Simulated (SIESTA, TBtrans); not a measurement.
# 15 atomic layers of Si(001) between NiSi2(001) leads (relaxed at zero bias, lead layers held): electron transport, part 2 of 3

A study of how the conductance of 15 atomic layers of Si(001) between NiSi2(001) leads (relaxed at zero bias, lead layers held) changes with the level of theory. The current runs along the third cell vector; the first and last atoms are layers of the leads.

SIESTA 5.4.2 and TBtrans 5.4.2; PBE, numerical atomic orbitals (DZP), PseudoDojo norm-conserving files converted to PSML; other levels are named step by step (the session's first sound run).

So far. Step 2 (Relaxation with the leads held): The path lists 3 of the run's 4 geometries; the energy of the last one is missing from the table. From the first geometry to the last the energy changes by -0.181 eV. Step 3 (Bulk run of the lead): SIESTA lists orbital radii in bohr. The longest on the lead's atoms, 6.84 bohr, is 3.62 Å, so two such orbitals overlap up to 7.24 Å; the nearest atoms of layers two apart are 12.39 Å apart.

### 4. The junction at zero bias, case PBE, DZP, periodic

This step: PBE, numerical atomic orbitals (DZP), PseudoDojo norm-conserving files converted to PSML; periodic run of the junction (SIESTA 5.4.2).

System of this step: 15 atomic layers of Si(001) between NiSi2(001) leads as built, then relaxed. The cell holds 53 atoms: 12 Ni and 41 Si. Cell: a = 3.847 Å, b = 3.847 Å, c = 54.799 Å, α = 90.0°, β = 90.0°, γ = 90.0°. Regions: left electrode layer, 12 atoms (4 Ni and 8 Si); scattering region, 29 atoms (4 Ni and 25 Si); right electrode layer, 12 atoms (4 Ni and 8 Si). The structure's axis is c.

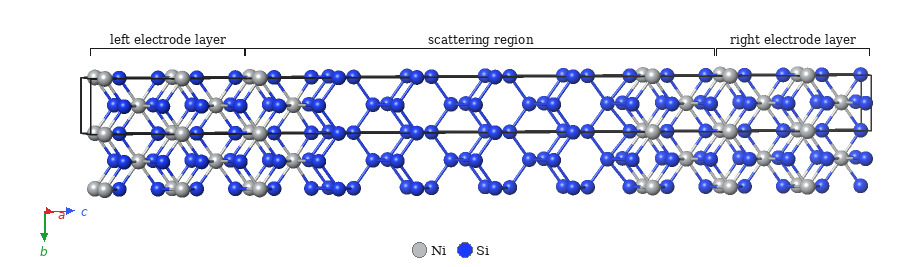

The cell of this step (nickel light grey, silicon blue). 1×2×1 cells are drawn. Some periodic images of atoms are drawn too.

The junction runs as a periodic cell, and its Hamiltonian is saved for the transmission.

Contents of DEV.fdf:

```
SystemLabel DEV
NumberOfAtoms 53
NumberOfSpecies 2
%block ChemicalSpeciesLabel
  1 28 Ni
  2 14 Si
%endblock ChemicalSpeciesLabel
LatticeConstant 1.0 Ang
%block LatticeVectors
  3.846661 0.000000 0.000000
  0.000000 3.846661 0.000000
  0.000000 0.000000 54.799500
%endblock LatticeVectors
AtomicCoordinatesFormat Ang
%block AtomicCoordinatesAndAtomicSpecies
  0.000000 0.000000 0.680000 1
  1.923330 0.000000 2.040000 2
  0.000000 1.923330 2.040000 2
  1.923330 1.923330 3.400000 1
  1.923330 0.000000 4.760000 2
  0.000000 1.923330 4.760000 2
  0.000000 0.000000 6.120000 1
  1.923330 0.000000 7.480000 2
  0.000000 1.923330 7.480000 2
  1.923330 1.923330 8.840000 1
  1.923330 0.000000 10.200000 2
  0.000000 1.923330 10.200000 2
  -0.000000 -0.000000 11.561962 1
  1.923330 -0.000000 12.916947 2
  -0.000000 1.923330 12.916112 2
  1.923330 1.923330 14.277104 1
  1.923330 -0.000000 15.537067 2
  -0.000000 1.923331 15.708906 2
  -0.000000 -0.000000 17.104063 2
  1.923330 -0.000000 18.502757 2
  1.923330 1.923330 19.860254 2
  -0.000000 1.923330 21.227111 2
  -0.000000 -0.000000 22.597347 2
  1.923330 -0.000000 23.970619 2
  1.923330 1.923330 25.343976 2
  -0.000000 1.923330 26.719772 2
  -0.000000 -0.000000 28.095543 2
  1.923330 -0.000000 29.468909 2
  1.923330 1.923330 30.842169 2
  -0.000000 1.923330 32.212407 2
  -0.000000 -0.000000 33.579302 2
  1.923330 -0.000000 34.936823 2
  1.923330 1.923330 36.335572 2
  1.923330 -0.000000 37.902499 2
  -0.000000 1.923330 37.730698 2
  0.000000 0.000000 39.162777 1
  1.923330 -0.000000 40.522008 2
  -0.000000 1.923330 40.523205 2
  1.923330 1.923330 41.877446 1
  1.923330 -0.000000 43.232367 2
  -0.000000 1.923330 43.238799 2
  0.000000 0.000000 44.599500 1
  1.923330 0.000000 45.959500 2
  0.000000 1.923330 45.959500 2
  1.923330 1.923330 47.319500 1
  1.923330 0.000000 48.679500 2
  0.000000 1.923330 48.679500 2
  0.000000 0.000000 50.039500 1
  1.923330 0.000000 51.399500 2
  0.000000 1.923330 51.399500 2
  1.923330 1.923330 52.759500 1
  1.923330 0.000000 54.119500 2
  0.000000 1.923330 54.119500 2
%endblock AtomicCoordinatesAndAtomicSpecies
XC.Functional GGA
XC.Authors PBE
PAO.BasisSize DZP
PAO.EnergyShift 0.01 Ry
PAO.SplitNorm 0.15
Mesh.Cutoff 300 Ry
ElectronicTemperature 300 K
Spin non-polarized
MaxSCFIterations 200
SCF.MustConverge true
SCF.DM.Tolerance 0.0001
SCF.H.Tolerance 0.001 eV
SCF.Mixer.Method Pulay
SCF.Mixer.Weight 0.05
SCF.Mixer.History 10
WriteMullikenPop 1
%block kgrid.MonkhorstPack
  6 0 0 0.0
  0 6 0 0.0
  0 0 2 0.0
%endblock kgrid.MonkhorstPack
%block TS.Elecs
  Left
  Right
%endblock TS.Elecs
%block TS.Elec.Left
  HS ELEC.TSHS
  DM-init bulk
  chemical-potential Left
  semi-inf-direction -A3
  electrode-position 1
  bulk true
  Eta 0.0001 eV
  Out-of-core false
  tbt.Out-of-core false
%endblock TS.Elec.Left
%block TS.Elec.Right
  HS ELEC.TSHS
  DM-init bulk
  chemical-potential Right
  semi-inf-direction +A3
  electrode-position end -1
  bulk true
  Eta 0.0001 eV
  Out-of-core false
  tbt.Out-of-core false
%endblock TS.Elec.Right
%block TS.ChemPots
  Left
  Right
%endblock TS.ChemPots
%block TS.ChemPot.Left
  mu V/2
  contour.eq
    begin
      C-Left
      T-Left
    end
%endblock TS.ChemPot.Left
%block TS.Contour.C-Left
  part circle
  from -130.0 eV + V/2 to -10 kT + V/2
  points 40
  method g-legendre
%endblock TS.Contour.C-Left
%block TS.Contour.T-Left
  part tail
  from prev to inf
  points 10
  method g-fermi
%endblock TS.Contour.T-Left
%block TS.ChemPot.Right
  mu -V/2
  contour.eq
    begin
      C-Right
      T-Right
    end
%endblock TS.ChemPot.Right
%block TS.Contour.C-Right
  part circle
  from -130.0 eV - V/2 to -10 kT - V/2
  points 40
  method g-legendre
%endblock TS.Contour.C-Right
%block TS.Contour.T-Right
  part tail
  from prev to inf
  points 10
  method g-fermi
%endblock TS.Contour.T-Right
TS.Elecs.Neglect.Principal true
TS.Contours.Eq.Pole 2.5 eV
%block TS.Contours.nEq
  neq
%endblock TS.Contours.nEq
%block TS.Contour.nEq.neq
  part line
  from -|V|/2 - 5 kT to |V|/2 + 5 kT
  delta 0.02 eV
  method mid-rule
%endblock TS.Contour.nEq.neq
SaveElectrostaticPotential true
DM.UseSaveDM true
SolutionMethod diagon
TS.HS.Save true
```

Started as:

```
$ OMP_NUM_THREADS=1 mpirun -n 4 siesta DEV.fdf > periodic.scf0.out
```

The log of the run:

```text
[set-up: chosen lines alone; mixer, timer, moment and ruler lines and repeats of a warning are left out throughout]
                           *  WELCOME TO SIESTA  *
reinit: Reading from file DEV.fdf
reinit: System Label: DEV
Semicore shell(s) with  8 electrons included in the valence for Ni
# WARNING: This information might be incomplete!
siesta: System type = bulk
initatomlists: Number of atoms, orbitals, and projectors:     53   761   954
redata: Spin configuration                          = none
redata: Mesh Cutoff                                 =   300.0000 Ry
redata: Max. number of SCF Iter                     =      200
Total number of electrons:   380.000000
siesta: k-grid: Number of k-points = 46
Attempting to read DM from file... Failed...
InitMesh: MESH = 48 x 48 x 576 = 1327104
InitMesh: Mesh cutoff (required, used) =   300.000   305.347 Ry
[...]
iscf     Eharris(eV)        E_KS(eV)     FreeEng(eV)     dDmax    Ef(eV) dHmax(eV)
   scf:    1   -55938.994482   -58365.354704   -58365.395868  1.712061 -2.894986226.905561
   scf:    2   435191.003289    99012.012413    99011.953080  2.124874 -5.349640**********
   scf:    3   -42979.758949   -58743.209365   -58743.251041  2.350445 -3.684533246.238290
   scf:    4   -59604.486462   -59381.360643   -59381.384458  0.326480 -3.331279 71.682504
   scf:    5   -59412.499660   -59455.732142   -59455.772025  0.163995 -3.575208 54.464310
   scf:    6   -59426.532911   -59473.149444   -59473.195144  0.054373 -3.615100 38.146359
   scf:    7   -59490.727865   -59488.769661   -59488.815768  0.056824 -3.705776 22.923635
   scf:    8   -59490.055559   -59497.169342   -59497.206577  0.046897 -3.806075 13.849929
   scf:    9   -59494.593474   -59496.871046   -59496.904522  0.022273 -3.852967 15.413111
   scf:   10   -59499.851018   -59499.641104   -59499.676366  0.015699 -3.844326  1.408151
   scf:   11   -59499.817741   -59499.759144   -59499.793942  0.014745 -3.846019  1.575769
   scf:   12   -59500.009599   -59499.899338   -59499.933771  0.014696 -3.843012  0.775488
   scf:   13   -59499.976362   -59499.981403   -59500.015557  0.021793 -3.836565  2.109310
   scf:   14   -59500.123457   -59500.066209   -59500.100029  0.009915 -3.838833  0.642029
   scf:   15   -59500.147887   -59500.110489   -59500.143933  0.015856 -3.838992  0.194318
   scf:   16   -59500.125482   -59500.118653   -59500.151969  0.007245 -3.838609  0.144522
   scf:   17   -59500.121807   -59500.120485   -59500.153762  0.002730 -3.837757  0.076774
   scf:   18   -59500.121079   -59500.120801   -59500.154057  0.000598 -3.837210  0.067434
   scf:   19   -59500.121365   -59500.121119   -59500.154353  0.000714 -3.836713  0.037029
   scf:   20   -59500.121448   -59500.121306   -59500.154516  0.000439 -3.836012  0.019854
   scf:   21   -59500.121415   -59500.121364   -59500.154560  0.000272 -3.835776  0.014927
   scf:   22   -59500.121451   -59500.121410   -59500.154599  0.000191 -3.835475  0.012655
   scf:   23   -59500.121466   -59500.121441   -59500.154625  0.000330 -3.835230  0.005807
   scf:   24   -59500.121474   -59500.121458   -59500.154645  0.000262 -3.835022  0.004666
   scf:   25   -59500.121477   -59500.121468   -59500.154655  0.000109 -3.834812  0.006444
   scf:   26   -59500.121470   -59500.121470   -59500.154661  0.000215 -3.834688  0.005887
   scf:   27   -59500.121481   -59500.121476   -59500.154668  0.000178 -3.834499  0.003217
   scf:   28   -59500.121475   -59500.121476   -59500.154669  0.000073 -3.834471  0.001413
   scf:   29   -59500.121477   -59500.121476   -59500.154670  0.000019 -3.834430  0.001447
   scf:   30   -59500.121475   -59500.121476   -59500.154672  0.000058 -3.834404  0.001392
   scf:   31   -59500.121476   -59500.121476   -59500.154672  0.000012 -3.834377  0.001118
   scf:   32   -59500.121476   -59500.121476   -59500.154672  0.000011 -3.834355  0.000884
SCF Convergence by DM+H criterion
max |DM_out - DM_in|         :     0.0000111410
max |H_out - H_in|      (eV) :     0.0008838476
SCF cycle converged after 32 iterations
[...]
siesta: E_KS(eV) =           -59500.1215
[...]
Max    0.677845    constrained
[...]
siesta: Final energy (eV):
siesta:  Band Struct. =  -10086.423955
siesta:       Kinetic =   27557.269950
siesta:       Hartree =  235903.970738
siesta:         Edftu =       0.000000
siesta:       Eso     =       0.000000
siesta:    Ext. field =       0.000000
siesta:         Exch. =   -8171.236975
siesta:         Corr. =    -585.177698
siesta:     Bulk bias =       0.000000
siesta:   Exch.-corr. =   -8756.414673
siesta:  Ion-electron = -500349.868971
siesta:       Ion-ion =  186144.921480
siesta:       Ekinion =       0.000000
siesta: D3 dispersion =       0.000000
siesta:         Total =  -59500.121476
siesta:         Fermi =      -3.834355
[...]
WARNING: BASIS_ENTHALPY and BASIS_HARRIS_ENTHALPY files are deprecated. They will be removed in future releases.
[...]
Job completed
Job completed
```

The job ended after 14 min (4 MPI ranks of Arm Neoverse V2, shared host; peak memory 1.8 GiB).

Numbers from this step:

```
free energy  : -59500.1547 eV
Fermi energy : -3.834 eV
orbitals     : 761
lead step    : 0.002437 eV
```

This run is periodic; the leads' self-energies come in only at the next step. Counted from each run's Fermi level, the end layer's on-site energies lie 0.0024 eV from those of the bulk electrode, a small step on average. The largest force on an atom between the electrode layers is 0.68 eV/Å.

### 5. T(E) at 0 V, case PBE, DZP, periodic

This step: PBE, numerical atomic orbitals (DZP), PseudoDojo norm-conserving files converted to PSML; Hamiltonian of the periodic cell between leads' self-energies (TBtrans 5.4.2).

T(E) comes from the Green function of the saved Hamiltonian with both leads attached, energy by energy.

Contents of TBT.fdf:

```
TS.Voltage 0 eV
TBT.HS DEV.TSHS
%block TBT.k
  8 0 0 0.0
  0 8 0 0.0
  0 0 1 0.0
%endblock TBT.k
%block TBT.Contour.line
  from -1.02 eV to 1.02 eV
  delta 0.04 eV
  method mid-rule
%endblock TBT.Contour.line
TBT.T.Bulk true
TBT.DOS.Gf true
TBT.T.Eig 3
TBT.Elecs.Eta 0.0001 eV
%include DEV.fdf
```

Started as:

```
$ OMP_NUM_THREADS=1 mpirun -n 4 tbtrans TBT.fdf > periodic.tbt0.out
```

The log of the run:

```text
[set-up: chosen lines alone; mixer, timer, moment and ruler lines and repeats of a warning are left out throughout]
                           *  WELCOME TO TBtrans  *
reinit: Reading from file TBT.fdf
reinit: System Label: DEV
tbt: Number of transport k-points = 34
tbt: Electronic temperature (reference)             =  300.0000 K
tbt: No applied bias
tbt:           >> Electrodes <<
tbt: >> Left
tbt:   Chemical shift                               =    0.000000 eV
tbt:   Electronic temperature                       =  300.000000 K
tbt:   Electrode self-energy imaginary Eta          =  0.1000E-03 eV
tbt: >> Right
tbt:   Chemical shift                               =    0.000000 eV
tbt:   Electronic temperature                       =  300.000000 K
tbt:   Electrode self-energy imaginary Eta          =  0.1000E-03 eV
ts:              >> TBtrans contour <<
 Left principal cell is perfect!
 Right principal cell is perfect!
Region (29): [A]-device
  [ 13 -- 41 ]
  [ 1 -- 12 ]
  [ 13 -- 19 ]
  [ 42 -- 53 ]
Region (5): [TRI] device region
tbt: [memory] sum of electrode and sparse: 28.268 MB
tbt: Estimated file size of DEV.TBT.nc: 5.083 MB
[...]
Currents (ensure entire Fermi function window):
Left -> Right, V [V] / I [A]:  0.00000     V /  0.00000     A
Left -> Right, V [V] / P [W]:  0.00000     V /  0.00000     W
```

Wall time 3 min (4 MPI ranks); peak memory 0.3 GiB.

This step gave:

```yaml
transmission_at_the_fermi_level: 0.005854
open_channels_of_the_lead: 0.8278
conductance: 0.006112 G₀
conductance_per_area: 3.20e12 S/m²
```

One spin. Table of transmission by energy, zero at the Fermi level:

| energy (eV) | transmission |
| --- | --- |
| -1.000 | 0.193 |
| -0.920 | 0.208 |
| -0.800 | 0.159 |
| -0.720 | 0.118 |
| -0.600 | 0.0746 |
| -0.520 | 0.0345 |
| -0.400 | 0.0128 |
| -0.320 | 0.00640 |
| -0.200 | 0.00375 |
| -0.120 | 0.00278 |
| 0.000 | 0.00585 |
| 0.120 | 0.00385 |
| 0.200 | 0.00992 |
| 0.320 | 0.105 |
| 0.400 | 0.0530 |
| 0.480 | 0.0727 |
| 0.560 | 0.107 |
| 0.600 | 0.0944 |
| 0.720 | 0.0870 |
| 0.800 | 0.199 |
| 0.880 | 0.180 |
| 1.000 | 0.212 |

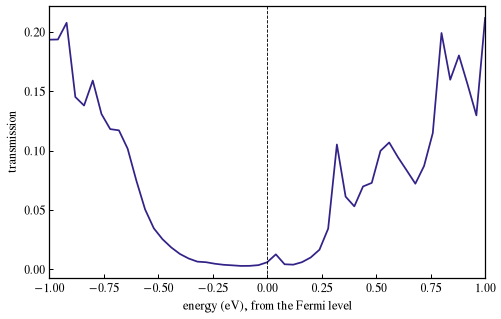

Transmission, plotted against energy.

At the mean Fermi level; k in fractions of b1, b2. Transmission by k:

| k1 | k2 | weight | t |
| --- | --- | --- | --- |
| -0.375 | 0 | 0.03125 | 4.80e-13 |
| -0.25 | 0 | 0.03125 | 3.70e-5 |
| -0.125 | 0 | 0.03125 | 0.00632 |
| 0 | 0 | 0.01562 | 0.04025 |
| 0.5 | 0 | 0.01562 | 3.28e-13 |
| -0.375 | 0.125 | 0.03125 | 1.27e-12 |
| -0.25 | 0.125 | 0.03125 | 2.58e-4 |
| -0.125 | 0.125 | 0.03125 | 0.003797 |
| 0 | 0.125 | 0.03125 | 0.00639 |
| 0.125 | 0.125 | 0.03125 | 0.003797 |
| 0.25 | 0.125 | 0.03125 | 2.58e-4 |
| 0.375 | 0.125 | 0.03125 | 1.27e-12 |
| 0.5 | 0.125 | 0.03125 | 8.64e-12 |
| -0.375 | 0.25 | 0.03125 | 3.16e-5 |
| -0.25 | 0.25 | 0.03125 | 9.06e-4 |
| -0.125 | 0.25 | 0.03125 | 1.79e-4 |
| 0 | 0.25 | 0.03125 | 3.75e-5 |
| 0.125 | 0.25 | 0.03125 | 1.79e-4 |
| 0.25 | 0.25 | 0.03125 | 9.06e-4 |
| 0.375 | 0.25 | 0.03125 | 3.16e-5 |
| 0.5 | 0.25 | 0.03125 | 6.10e-11 |
| -0.375 | 0.375 | 0.03125 | 0.0494 |
| -0.25 | 0.375 | 0.03125 | 3.12e-5 |
| -0.125 | 0.375 | 0.03125 | 5.81e-13 |
| 0 | 0.375 | 0.03125 | 4.68e-13 |
| 0.125 | 0.375 | 0.03125 | 5.81e-13 |
| 0.25 | 0.375 | 0.03125 | 3.12e-5 |
| 0.375 | 0.375 | 0.03125 | 0.0494 |
| 0.5 | 0.375 | 0.03125 | 0.01268 |
| -0.375 | 0.5 | 0.03125 | 0.0127 |
| -0.25 | 0.5 | 0.03125 | 4.68e-11 |
| -0.125 | 0.5 | 0.03125 | 9.06e-12 |
| 0 | 0.5 | 0.01562 | 2.25e-13 |
| 0.5 | 0.5 | 0.01562 | 0.03968 |

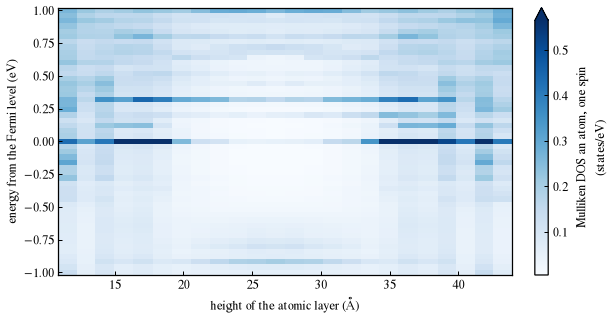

Mulliken DOS an atom, one spin over height of the atomic layer and energy from the Fermi level.

One spin. Open channels of the lead against energy, zero at the Fermi level:

| energy (eV) | open channels of the lead |
| --- | --- |
| -1.000 | 1.30 |
| -0.880 | 0.921 |
| -0.760 | 0.797 |
| -0.640 | 0.797 |
| -0.520 | 0.734 |
| -0.400 | 0.843 |
| -0.280 | 1.20 |
| -0.160 | 1.39 |
| -0.040 | 1.08 |
| 0.000 | 0.828 |
| 0.040 | 0.828 |
| 0.160 | 1.08 |
| 0.280 | 1.45 |
| 0.400 | 1.33 |
| 0.520 | 1.33 |
| 0.640 | 1.76 |
| 0.760 | 1.64 |
| 0.880 | 2.14 |
| 1.000 | 2.20 |

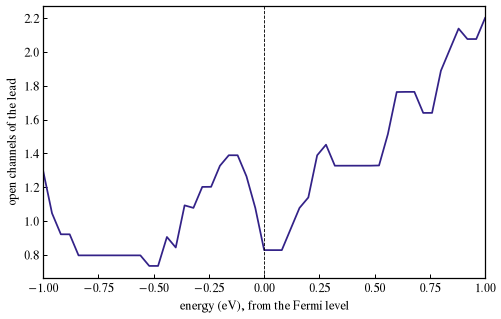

Open channels of the lead against energy.

One spin; device region. Table of density of states, device by energy, zero at the Fermi level; read off at these points:

| energy (eV) | density of states, device (states/eV) |
| --- | --- |
| -1.000 | 2.01 |
| -0.880 | 1.89 |
| -0.760 | 1.84 |
| -0.640 | 1.67 |
| -0.520 | 1.40 |
| -0.400 | 1.66 |
| -0.280 | 2.18 |
| -0.160 | 2.37 |
| -0.040 | 2.02 |
| 0.000 | 12.7 |
| 0.040 | 2.24 |
| 0.120 | 3.65 |
| 0.160 | 2.09 |
| 0.200 | 3.71 |
| 0.280 | 2.81 |
| 0.320 | 7.65 |
| 0.400 | 3.07 |
| 0.520 | 3.32 |
| 0.640 | 3.94 |
| 0.760 | 3.35 |
| 0.800 | 5.32 |
| 0.880 | 3.99 |
| 1.000 | 7.01 |

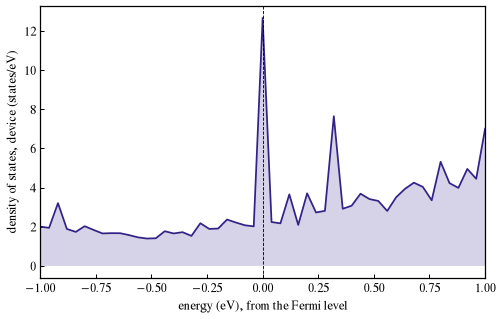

Density of states, device, plotted against energy.

The eigenchannel transmission by energy, zero at the Fermi level:

| energy (eV) | channel 1 | channel 2 | channel 3 |
| --- | --- | --- | --- |
| -1.000 | 0.128 | 0.0362 | 0.0289 |
| -0.920 | 0.145 | 0.0408 | 0.0214 |
| -0.800 | 0.117 | 0.0272 | 0.0148 |
| -0.720 | 0.0812 | 0.0217 | 0.0151 |
| -0.600 | 0.0482 | 0.0177 | 0.00865 |
| -0.520 | 0.0205 | 0.0102 | 0.00375 |
| -0.400 | 0.00720 | 0.00465 | 9.8e-4 |
| -0.320 | 0.00375 | 0.00219 | 4.5e-4 |
| -0.200 | 0.00281 | 8.3e-4 | 1.1e-4 |
| -0.120 | 0.00211 | 6.4e-4 | 3.1e-5 |
| 0.000 | 0.00527 | 4.4e-4 | 1.4e-4 |
| 0.120 | 0.00330 | 4.7e-4 | 8.5e-5 |
| 0.200 | 0.00909 | 7.6e-4 | 6.6e-5 |
| 0.320 | 0.103 | 0.00208 | 6.7e-5 |
| 0.400 | 0.0496 | 0.00334 | 4.9e-5 |
| 0.480 | 0.0669 | 0.00572 | 8.1e-5 |
| 0.600 | 0.0810 | 0.0134 | 3.4e-5 |
| 0.720 | 0.0679 | 0.0191 | 5.3e-5 |
| 0.800 | 0.166 | 0.0329 | 6.7e-5 |
| 0.880 | 0.141 | 0.0387 | 1.1e-4 |
| 1.000 | 0.169 | 0.0427 | 1.1e-4 |

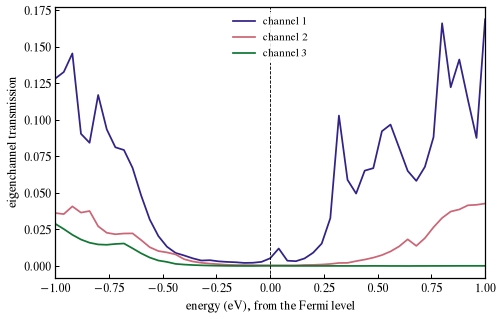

Eigenchannel transmission, plotted against energy.

The conductance is 0.00611 G0. The largest eigenchannels at the Fermi level pass 0.0053, 4.4e-4 and 1.4e-4 (means over the transverse mesh). By hand: With G0 = 2e²/h = 77.48 µS, G = 0.00611 × 77.48 µS = 0.474 µS, a resistance of 2.11 MΩ a cell. Per area that is a resistance of 0.312 Ω µm². The largest transmission lies at k = (-0.38, 0.38), 0.049.

### 6. The junction at zero bias, case basis SZP

This step: PBE, numerical atomic orbitals (SZP), PseudoDojo norm-conserving files converted to PSML; periodic run of the junction (SIESTA 5.4.2).

Changed here: basis SZP. A smaller basis is cheaper as a rule and a larger one more complete; the conductance shows what that is worth. The electrode was run again at this level first.

Changes to DEV.fdf since step 4:

```diff
@@ -71,3 +71,3 @@
 XC.Authors PBE
-PAO.BasisSize DZP
+PAO.BasisSize SZP
 PAO.EnergyShift 0.01 Ry
@@ -102,3 +102,3 @@
   Eta 0.0001 eV
-  Out-of-core false
+  Out-of-core true
   tbt.Out-of-core false
@@ -113,3 +113,3 @@
   Eta 0.0001 eV
-  Out-of-core false
+  Out-of-core true
   tbt.Out-of-core false
```

Started as:

```
$ OMP_NUM_THREADS=1 mpirun -n 4 siesta DEV.fdf > szp.scf0.out
```

The log of the run:

```text
[...]
initatomlists: Number of atoms, orbitals, and projectors:     53   525   954
siesta: k-grid: Number of k-points = 46
Attempting to read DM from file... Failed...
InitMesh: MESH = 48 x 48 x 576 = 1327104
[...]
iscf     Eharris(eV)        E_KS(eV)     FreeEng(eV)     dDmax    Ef(eV) dHmax(eV)
[...]
scf:   29   -59484.805015   -59484.805016   -59484.844204  0.000021 -3.845632  0.002627
   scf:   30   -59484.805017   -59484.805016   -59484.844206  0.000051 -3.845711  0.002219
   scf:   31   -59484.805017   -59484.805017   -59484.844206  0.000033 -3.845751  0.001035
   scf:   32   -59484.805016   -59484.805017   -59484.844206  0.000016 -3.845737  0.000939
[...]
SCF Convergence by DM+H criterion
max |DM_out - DM_in|         :     0.0000155743
max |H_out - H_in|      (eV) :     0.0009392320
SCF cycle converged after 32 iterations
siesta:         Total =  -59484.805017
siesta:         Fermi =      -3.845737
Job completed
```

Elapsed: 6.9 min, on 4 MPI ranks; peak memory 1.6 GiB.

This step gave:

| Property | Result |
| --- | --- |
| free energy | -59484.8442 eV |
| Fermi energy | -3.846 eV |
| orbitals | 525 |
| lead step | 0.005119 eV |

Counted from each run's Fermi level, the end layer's on-site energies lie 0.0051 eV from those of the bulk electrode, a small step on average. The largest force on an atom between the electrode layers is 1.2 eV/Å.

[end of part 2 of 3]

[Logs are printed without paths, hosts, clocks, repeated set-up lines and the standing remarks that a program may print on its own settings, such as how far it seeks lower states.]

[Hosts, paths, dates, database ids (printed as entryN), source tags and the programs' standing remarks are cut or masked in the printed files.]

[The hand estimate by Mott's formula is printed only where it lies within 25 % of the full integral.]
